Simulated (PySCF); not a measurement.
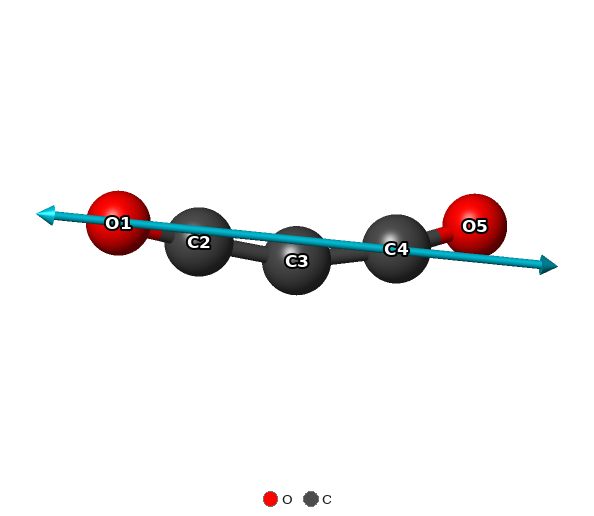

The double arrow shows the direction of the transition dipole to excited singlet state 4 (its length means nothing). Geometry: a frame of a GFN2-xTB molecular-dynamics simulation, not a minimum. Properties computed with TDDFT PBE0/def2-SVPD, vertical, gas phase, core orbitals frozen in the response (PySCF 2.14.0).

> How is the transition polarised?

Close to the long direction O1···O5.

> Give its energy, strength and character.

7.28 eV (170 nm), oscillator strength 0.18, mainly HOMO → LUMO+2 (weight 0.77); transition dipole 2.55 D.

Timing: the TDDFT PBE0/def2-SVPD run behind this (5 atoms in its input) took 3.6 s of wall time on one thread of Arm Neoverse V1, with a peak memory of 0.43 GiB. The host was shared with other jobs.
